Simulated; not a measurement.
# The stack of 1T-HfSTe under silicene, shifted by a third of the diagonal under a gate, part 4 of 4

How does the stack of 1T-HfSTe under silicene, shifted by a third of the diagonal take up charge from its gate?

Plane-wave DFT, PBEsol-D3(BJ), built-in PAW.

So far. Step 9 (Gated layer, added electrons -6×10¹³ per cm²): Against the uncharged case this takes -3.82 V.

**12. Relaxing the charged layer, added electrons 6×10¹³ per cm²**

File input.yaml:

```yaml
crystal:
  lattice:
    - [3.7629441638, 0.0, 0.0]
    - [-1.8814720819, 3.2588052389, 0.0]
    - [0.0, 0.0, 43.3564439149]
  atoms:
    - { symbol: Te, position: [0.6666666667, 0.3333333333, 0.4255422801] }
    - { symbol: Hf, position: [0.0, 0.0, 0.4689434234] }
    - { symbol: S, position: [0.3333333333, 0.6666666667, 0.4982328615] }
    - { symbol: Si, position: [0.0, 0.0, 0.5608697805] }
    - { symbol: Si, position: [0.6666666667, 0.3333333333, 0.5744577199] }
  periodic: [true, true, false]
  symmetry: { detect: true }
total_charge: -0.073576
kpoints:
  mp_grid: { grid: [18, 18, 1] }
hamiltonian:
  xc: pbesol
  dispersion: d3bj
scf:
  occupations: { method: fermi_dirac, width: 0.05 }
  convergence: { dr2_threshold: 1.0e-09 }
relax:
  f_tol: 0.003
  max_steps: 50
  constraints: [{ site: 2, fix: z }]
external_charges:
  - { charge: 0, barrier: 10, axis: 3, height: 27.906, sigma: 0.25 }
  - { charge: 0.073576, axis: 3, height: 29.406, sigma: 0.42 }
output:
  write_potential: true
  write_density: true
  volumetric_format: npy
```

The run is started by

```bash
$ dft run input.yaml --threads 4 --pin off --max-ram 12288MiB --backend cpu --events-out ev --progress --plain --runs-dir out
```

Numbers of over 12 decimals in the logs are rounded to 6 here.

Output:

```text
[...]
Crystal: 5 atoms, lattice volume = 531.667 Å³
Basis set: ecut = 420 eV, 10465 PW (Γ), exchange–correlation on 54×54×600 points (8 copies of the dense FFT grid, shifted against one another)
Bands: 34, of which v1, the nominal top of the filled ones, is band 28 counted from 1 (27 counted from 0)
Symmetry: 6 space group operations
[...]
k-points: 37 of 324 (time reversal used)
[...]
SCF iter   1: F=—  HF=-24631.985106 eV  |F-HF|=—  |Δ(HF+E_count)|=         —  Δρ=1.93e-2  dr2=2.77e0  ethr=3.10e-3  ⟨swp⟩=15.5  Hψ=9241  notcnv=0
[...]
SCF iter  12: F=-24631.113304 eV  HF=-24631.113304 eV  |F-HF|=5.11e-9  |Δ(HF+E_count)|=   4.27e-9  Δρ=1.36e-7  dr2=8.79e-11  ethr=1.78e-12  ⟨swp⟩=12.9  Hψ=10766  notcnv=0
SCF 1 converged in 12 iterations: F = -24631.113304 eV  dr2 = 8.79e-11
[...]
relax step   1: F+E_penalty+E_count = -24631.11330424 eV  Δ(F+E_penalty+E_count) = +0.000e0 eV  max|allowed force component| = 1.076e-1 eV/Å  Δτ_max = 0.0000 Å  (12 SCF iters, accepted)
[...]
SCF iter  10: F=-24631.101224 eV  HF=-24631.101223 eV  |F-HF|=1.31e-9  |Δ(HF+E_count)|=   2.71e-9  Δρ=1.32e-7  dr2=2.25e-10  ethr=1.78e-12  ⟨swp⟩=12.6  Hψ=10664  notcnv=0
SCF 2 converged in 10 iterations: F = -24631.101224 eV  dr2 = 2.25e-10
relax step   2: F+E_penalty+E_count = -24631.10122350 eV  Δ(F+E_penalty+E_count) = +1.208e-2 eV  max|allowed force component| = 1.277e-1 eV/Å  Δτ_max = 0.1948 Å  (10 SCF iters, rejected (line search))
SCF iter   1: F=—  HF=-24631.142965 eV  |F-HF|=—  |Δ(HF+E_count)|=         —  Δρ=3.31e-3  dr2=1.42e-1  ethr=2.46e-3  ⟨swp⟩=5.8  Hψ=3406  notcnv=0  defer=15
[...]
SCF iter  10: F=-24631.114712 eV  HF=-24631.114712 eV  |F-HF|=2.42e-9  |Δ(HF+E_count)|=   4.19e-9  Δρ=1.97e-7  dr2=4.87e-10  ethr=1.78e-12  ⟨swp⟩=12.7  Hψ=10715  notcnv=0
SCF 3 converged in 10 iterations: F = -24631.114712 eV  dr2 = 4.87e-10
relax step   3: F+E_penalty+E_count = -24631.11471220 eV  Δ(F+E_penalty+E_count) = -1.408e-3 eV  max|allowed force component| = 8.530e-2 eV/Å  Δτ_max = 0.0420 Å  (10 SCF iters, accepted)
[...]
relax step   4: F+E_penalty+E_count = -24631.11536056 eV  Δ(F+E_penalty+E_count) = -6.484e-4 eV  max|allowed force component| = 1.180e-2 eV/Å  Δτ_max = 0.0119 Å  (8 SCF iters, accepted)
[...]
relax step   5: F+E_penalty+E_count = -24631.11537064 eV  Δ(F+E_penalty+E_count) = -1.008e-5 eV  max|allowed force component| = 8.921e-3 eV/Å  Δτ_max = 0.0031 Å  (6 SCF iters, accepted)
[...]
relax step   6: F+E_penalty+E_count = -24631.11538798 eV  Δ(F+E_penalty+E_count) = -1.734e-5 eV  max|allowed force component| = 3.144e-3 eV/Å  Δτ_max = 0.0046 Å  (7 SCF iters, accepted)
SCF iter   1: F=—  HF=-24631.115433 eV  |F-HF|=—  |Δ(HF+E_count)|=         —  Δρ=5.82e-6  dr2=5.23e-7  ethr=1.07e-8  ⟨swp⟩=2.0  Hψ=2247  notcnv=0  defer=14
[...]
SCF iter   5: F=-24631.115389 eV  HF=-24631.115389 eV  |F-HF|=1.28e-9  |Δ(HF+E_count)|=   3.23e-9  Δρ=1.63e-7  dr2=4.82e-10  ethr=1.78e-12  ⟨swp⟩=10.9  Hψ=10970  notcnv=0
SCF 7 converged in 5 iterations: F = -24631.115389 eV  dr2 = 4.82e-10
relax step   7: F+E_penalty+E_count = -24631.11538855 eV  Δ(F+E_penalty+E_count) = -5.616e-7 eV  max|allowed force component| = 3.696e-5 eV/Å  Δτ_max = 0.0003 Å  (5 SCF iters, accepted)
[...]
SCF converged after 5 iterations
Free energy (F): -24631.115389 eV
[...]
Internal energy: -24631.104898 eV  (E = F + TS)
E sigma→0 (E₀):  -24631.110143 eV
Entropy (-TS):   -0.010491 eV (-2.098 meV/atom)
Fermi energy:    -2.852724 eV
[...]
--- Forces (eV/Å), atoms and charges each counted from 1 ---
  atom   1  Te     0.00000000     0.00000000     0.00003696
  atom   2  Hf     0.00000000    -0.00000000    -0.00003159
  atom   3  S     -0.00000000    -0.00000000    -0.02991603
  atom   4  Si    -0.00000000     0.00000000     0.00001107
  atom   5  Si    -0.00000000    -0.00000000     0.00000858
  external charge   1     0.00000000     0.00000000     0.06982174
  external charge   2     0.00000000     0.00000000    -0.03992540
  max |Σ_I F_I| component, the external charges' with the atoms': 5.33e-6 eV/Å
--- Band table (eV; the first three rows and the last of 37) ---
  k-point 0: bands = [... 24 lower, -3.7840, -3.7840, -2.6660, -2.6660, -2.0979, -2.0979, -1.3857, -0.4312, ... 2 higher]
  k-point 1: bands = [... 24 lower, -4.0883, -3.8634, -3.0849, -2.8680, -2.0185, -1.8792, -1.2443, -0.3982, ... 2 higher]
  k-point 2: bands = [... 24 lower, -4.4952, -4.0665, -3.7847, -3.1872, -2.0811, -1.5190, -1.0254, -0.4497, ... 2 higher]
  k-point 36: bands = [... 24 lower, -5.9660, -5.8062, -5.3395, -3.1898, -3.1214, -1.0924, -1.0739, -0.7894, ... 2 higher]
--- Relaxed structure (7 steps of the walk, 6 accepted, 0 SCFs on fresh bases) ---
  F+E_penalty+E_count = -24631.11538855 eV   max|allowed force component| = 3.696e-5 eV/Å
  cell:  # Å, volume = 531.6672 Å³
    - [3.762944, 0.0, 0.0]
    - [-1.881472, 3.258805, 0.0]
    - [0.0, 0.0, 43.3564439149]
  atoms:
    - { symbol: Te, position: [0.666667, 0.333333, 0.425322] }
    - { symbol: Hf, position: [1.5543122343879768e-17, -8.881784196952788e-17, 0.468606] }
    - { symbol: S, position: [0.333333, 0.666667, 0.498233] }
    - { symbol: Si, position: [1.5543122343879824e-17, -8.881784196952777e-17, 0.559645] }
    - { symbol: Si, position: [0.666667, 0.333333, 0.573308] }
```

Run time: 1.8 min. Hardware: 4 threads of Arm Neoverse V2, shared host; peak memory 1.1 GiB; 6.9 min of CPU time.

Step by step:

```
step  energy less that of the first step (eV)  largest force component (eV/Å)
   1                                   0.0000                          0.1076
   2                                   0.0121                          0.1277
   3                                  -0.0014                          0.0853
   4                                  -0.0021                          0.0118
   5                                  -0.0021                          0.0089
   6                                  -0.0021                          0.0031
   7                                  -0.0021                          0.0000
```

Relaxation step 2 was tried and not accepted.

Forces are held to the 6 operations that the run works with; a distortion that breaks them can't arise in this run.

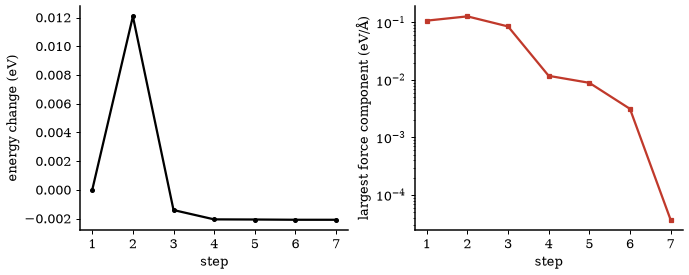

Energy and largest force along the relaxation.

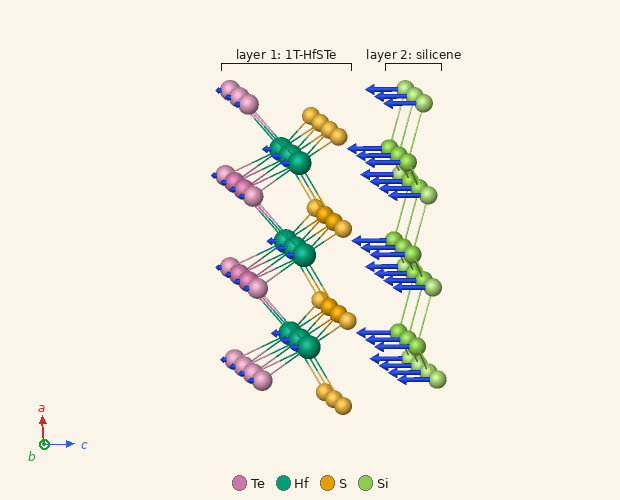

Displacements in the relaxation, exaggerated; the longest in the cell stands for 0.05 Å. 2×2×1 cells are drawn. Some periodic images of atoms are drawn too.

The atoms that moved most (Å):

| atom | dx | dy | dz | length |
| --- | --- | --- | --- | --- |
| Si4 | 0.000 | 0.000 | -0.053 | 0.053 |
| Si5 | 0.000 | 0.000 | -0.050 | 0.050 |
| Hf2 | 0.000 | 0.000 | -0.015 | 0.015 |
| Te1 | 0.000 | 0.000 | -0.010 | 0.010 |

Final coordinates:

```
Te Hf S Si
1.0
     3.76294    0.00000    0.00000
    -1.88147    3.25881    0.00000
     0.00000    0.00000   43.35644
Te Hf S Si
1 1 1 2
Cartesian
  1.8815 1.0863 18.4404
  0.0000 0.0000 20.3171
  0.0000 2.1725 21.6016
  0.0000 0.0000 24.2642
  1.8815 1.0863 24.8566
```

This step gave:

- energy at zero smearing: -24631.1101 eV
- potential beyond the upper barrier and gate, less the barrier, from the Fermi level: 0.9806 eV

The relaxation took 7 steps and lowered the energy by 0.0021 eV; the largest force on the free atoms ends at 3.7e-5 eV/Å.

**13. A changed input**

A run with a changed input: it repeats the earlier run at 0.5 × 10¹³ added electrons per cm² with scf.eigensolver.kind to davidson, basis.precision to f64, scf.mixing.algorithm to msr1, scf.mixing.beta to 0.05 and scf.mixing.ndim to 4.

input.yaml, the sections that differ from step 12:

```yaml
total_charge: -0.006131
kpoints:
  mp_grid: { grid: [54, 54, 1] }
  band_path:
    path: [[0, 0, 0], [0.5, 0, 0], [0.33333333, 0.33333333, 0], [0, 0, 0]]
    npoints: 16
scf:
  occupations: { method: fermi_dirac, width: 0.05 }
  convergence: { dr2_threshold: 1.0e-10 }
  eigensolver: { kind: davidson }
  mixing: { algorithm: msr1, beta: 0.05, ndim: 4 }
output:
  forces: true
  eigenvalues: true
  write_potential: true
  write_density: true
  volumetric_format: npy
external_charges:
  - { charge: 0, barrier: 10, axis: 3, height: 27.906, sigma: 0.25 }
  - { charge: 0.006131, axis: 3, height: 29.406, sigma: 0.42 }
basis:
  precision: f64
# crystal, hamiltonian: as in step 12
# relax: removed
```

Output:

```text
[...]
Crystal: 5 atoms, lattice volume = 531.667 Å³
Basis set: ecut = 420 eV, 10465 PW (Γ), exchange–correlation on 54×54×600 points (8 copies of the dense FFT grid, shifted against one another)
Bands: 34, of which v1, the nominal top of the filled ones, is band 28 counted from 1 (27 counted from 0)
Symmetry: 6 space group operations
[...]
k-points: 271 of 2916 (time reversal used)
[...]
SCF iter  14: F=-24630.928760 eV  HF=-24630.928760 eV  |F-HF|=1.64e-9  |Δ(HF+E_count)|=   1.86e-9  Δρ=8.52e-8  dr2=6.17e-11  ethr=1.44e-12 (applied; sched 1.00e-12)  ⟨swp⟩=3.9  Hψ=21470  notcnv=1
the search or the solves at the SCF's close seem to have found levels that the self-consistency loop had missed (the run counts 1). By its estimate they hold under 1e-12 electrons; where the run keeps them, the occupations were computed again with them
SCF 1 converged in 14 iterations: F = -24630.928760 eV  dr2 = 6.17e-11
  Residual-converged pass: ⟨swp⟩=10.0  Hψ=55480  notcnv=0  max |occ|·‖R‖ = 1.0e-8 eV (tolerance 1.0e-8 eV)  dr2=7.55e-11  dr2_onsite=2.88e-12  max |Δocc| = 1.8e-8
[...]
SCF converged after 14 iterations
Free energy (F): -24630.928760 eV
[...]
Internal energy: -24630.921935 eV  (E = F + TS)
E sigma→0 (E₀):  -24630.925348 eV
Entropy (-TS):   -0.006825 eV (-1.365 meV/atom)
Fermi energy:    -4.482964 eV
[...]
--- Forces (eV/Å), atoms and charges each counted from 1 ---
  atom   1  Te     0.00000000     0.00000000     0.00209592
  atom   2  Hf     0.00000000    -0.00000000    -0.02735976
  atom   3  S      0.00000000    -0.00000000     0.02275806
  atom   4  Si     0.00000000     0.00000000    -0.00874654
  atom   5  Si     0.00000000    -0.00000000    -0.04110503
  external charge   1     0.00000000     0.00000000     0.05263359
  external charge   2     0.00000000     0.00000000    -0.00027668
  max |Σ_I F_I| component, the external charges' with the atoms': 4.39e-7 eV/Å
--- Band table (eV; the first three rows and the last of 271) ---
  k-point 0: bands = [... 24 lower, -5.2955, -5.2955, -4.2719, -4.2719, -3.7379, -3.7379, -2.9636, -1.8207, ... 2 higher]
  k-point 1: bands = [... 24 lower, -5.3325, -5.3047, -4.3355, -4.3038, -3.7144, -3.7041, -2.9453, -1.8100, ... 2 higher]
  k-point 2: bands = [... 24 lower, -5.4384, -5.3316, -4.4921, -4.3822, -3.6744, -3.6201, -2.8944, -1.7898, ... 2 higher]
  k-point 270: bands = [... 24 lower, -7.5821, -7.4111, -6.9736, -4.7009, -4.5561, -2.7265, -2.7221, -2.4123, ... 2 higher]
```

Wall time 4.7 min (4 threads); peak memory 2.4 GiB.

Numbers from this step:

```yaml
energy_at_zero_smearing: -24630.9253 eV
potential_beyond_the_upper_barrier_and_gate_less_the_barrier_from_the_fermi_level: 4.233 eV
```

The electronic bands at the labelled points (eV, zero at the Fermi level):

| point | band 25 | band 26 | band 27 | band 28 | band 29 | band 30 | band 31 | band 32 |
| --- | --- | --- | --- | --- | --- | --- | --- | --- |
| Γ | -0.81 | -0.81 | 0.21 | 0.21 | 0.75 | 0.75 | 1.52 | 2.66 |
| M | -2.32 | -2.32 | -1.23 | -1.15 | 0.09 | 0.65 | 1.49 | 2.54 |
| K | -3.10 | -2.93 | -2.49 | -0.22 | -0.07 | 1.76 | 1.76 | 2.07 |
| Γ | -0.81 | -0.81 | 0.21 | 0.21 | 0.75 | 0.75 | 1.52 | 2.66 |

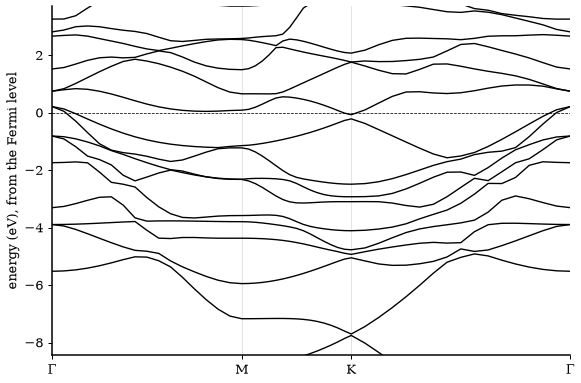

Electronic bands along the path.

```csv
quantity,this run,earlier run,difference
"potential beyond the upper barrier and gate, less the barrier, from the Fermi level (eV)",4.233,4.233,0
```

Nothing in the table moves by 0.01 in its unit. The run took 14 SCF cycles against 13.

Of the bands kept, 3 cross the Fermi level on this path.

**14. A changed input: basis.ecutrho_ratio = 8**

Another changed input: it repeats the earlier run at 0.5 × 10¹³ added electrons per cm² with basis.ecutrho_ratio to 8.

input.yaml: that of step 13 with these lines changed.

```diff
@@ -25,4 +25,2 @@
   convergence: { dr2_threshold: 1.0e-10 }
-  eigensolver: { kind: davidson }
-  mixing: { algorithm: msr1, beta: 0.05, ndim: 4 }
 output:
@@ -37,2 +35,2 @@
 basis:
-  precision: f64
+  ecutrho_ratio: 8
```

Output:

```text
[...]
Crystal: 5 atoms, lattice volume = 531.667 Å³
Basis set: ecut = 420 eV, 10465 PW (Γ), exchange–correlation on 72×72×864 points (8 copies of the dense FFT grid, shifted against one another)
Bands: 34, of which v1, the nominal top of the filled ones, is band 28 counted from 1 (27 counted from 0)
Symmetry: 6 space group operations
[...]
k-points: 271 of 2916 (time reversal used)
[...]
SCF iter   1: F=—  HF=-24631.817527 eV  |F-HF|=—  |Δ(HF+E_count)|=         —  Δρ=1.95e-2  dr2=2.80e0  ethr=3.10e-3  ⟨swp⟩=16.7  Hψ=72271  notcnv=0
[...]
SCF iter  13: F=-24630.928758 eV  HF=-24630.928758 eV  |F-HF|=1.11e-9  |Δ(HF+E_count)|=   3.02e-9  Δρ=6.82e-8  dr2=3.77e-11  ethr=1.00e-12  ⟨swp⟩=20.7  Hψ=83954  notcnv=0
SCF 1 converged in 13 iterations: F = -24630.928758 eV  dr2 = 3.77e-11
[...]
SCF converged after 13 iterations
Free energy (F): -24630.928758 eV
[...]
Internal energy: -24630.921933 eV  (E = F + TS)
E sigma→0 (E₀):  -24630.925346 eV
Entropy (-TS):   -0.006825 eV (-1.365 meV/atom)
Fermi energy:    -4.482965 eV
[...]
--- Forces (eV/Å), atoms and charges each counted from 1 ---
  atom   1  Te    -0.00000000     0.00000000     0.00209705
  atom   2  Hf     0.00000000    -0.00000000    -0.02735955
  atom   3  S      0.00000000    -0.00000000     0.02275825
  atom   4  Si     0.00000000     0.00000000    -0.00874828
  atom   5  Si    -0.00000000    -0.00000000    -0.04110662
  external charge   1     0.00000000     0.00000000     0.05263356
  external charge   2     0.00000000     0.00000000    -0.00027668
  max |Σ_I F_I| component, the external charges' with the atoms': 2.27e-6 eV/Å
--- Band table (eV; the first three rows and the last of 271) ---
  k-point 0: bands = [... 24 lower, -5.2955, -5.2955, -4.2719, -4.2719, -3.7379, -3.7379, -2.9636, -1.8207, ... 2 higher]
  k-point 1: bands = [... 24 lower, -5.3325, -5.3047, -4.3355, -4.3038, -3.7144, -3.7041, -2.9453, -1.8100, ... 2 higher]
  k-point 2: bands = [... 24 lower, -5.4384, -5.3316, -4.4921, -4.3822, -3.6744, -3.6201, -2.8944, -1.7898, ... 2 higher]
  k-point 270: bands = [... 24 lower, -7.5821, -7.4111, -6.9736, -4.7009, -4.5561, -2.7265, -2.7221, -2.4123, ... 2 higher]
```

Run time: 3.5 min. Hardware: 4 threads; peak memory 3.6 GiB; 14 min of CPU time.

Electronic bands along the path, in eV, zero at the Fermi level:

| point | band 25 | band 26 | band 27 | band 28 | band 29 | band 30 | band 31 | band 32 |
| --- | --- | --- | --- | --- | --- | --- | --- | --- |
| Γ | -0.81 | -0.81 | 0.21 | 0.21 | 0.75 | 0.75 | 1.52 | 2.66 |
| M | -2.32 | -2.32 | -1.23 | -1.15 | 0.09 | 0.65 | 1.49 | 2.54 |
| K | -3.10 | -2.93 | -2.49 | -0.22 | -0.07 | 1.76 | 1.76 | 2.07 |
| Γ | -0.81 | -0.81 | 0.21 | 0.21 | 0.75 | 0.75 | 1.52 | 2.66 |

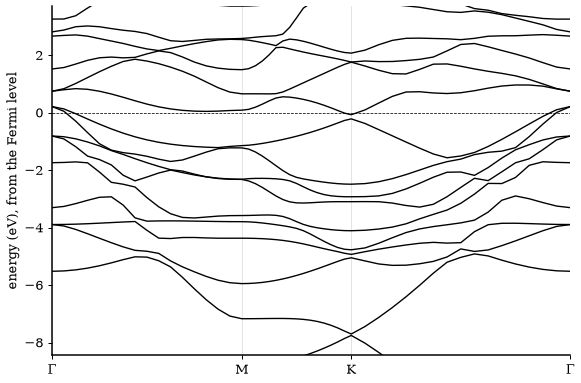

Electronic bands along the path.

```
                                                                                quantity  this run  earlier run  difference
potential beyond the upper barrier and gate, less the barrier, from the Fermi level (eV)     4.233        4.233      1.0e-4
```

Nothing in the table moves by 0.01 in its unit.

**15. Outcome**

```
gap with uncharged gates                    : none
gate voltage at 6×10¹³ holes per cm²        : -3.82 V
gate voltage at 6×10¹³ electrons per cm²    : +3.55 V
total capacitance near 4×10¹³ holes per cm² : 2.50 µF/cm²
```

What this shows: Putting 6×10¹³ holes per cm² on the layer takes -3.82 V on the gate; how far the Fermi level moves against the bands is taken for single layers without spin and with an even electron count alone. Plates 4.5 Å apart would give 1.97 µF/cm² in vacuum; the computed total runs from 2.5 to 2.74 µF/cm². A value over that of the plates means that the screening charge has its centre outside the outer atoms; a low density of states works the other way. Few carriers sample few k-points, so the slopes at the lowest densities depend on the mesh and on the temperature. The gates are charged sheets behind model barriers, not atoms. The main runs have no spin polarisation; a magnetic state could lie lower and would change these results. Spin-orbit coupling is left out, which matters for the bands of elements this heavy. With this functional, D3(BJ) tends to leave the relaxed cell short of measured lattice constants, by some per cent.

[Logs are printed without paths, hosts, clocks, repeated set-up lines and the standing remarks that a program may print on its own settings, such as how far it seeks lower states.]

[Hosts, paths, dates, database ids (printed as entryN), source tags and the programs' standing remarks are cut or masked in the printed files.]

[Maps of the electrostatic potential energy from the program leave out the sawtooth potential of an applied field or a dipole correction, so their vacuum need not be flat; planar profiles and work functions include it.]
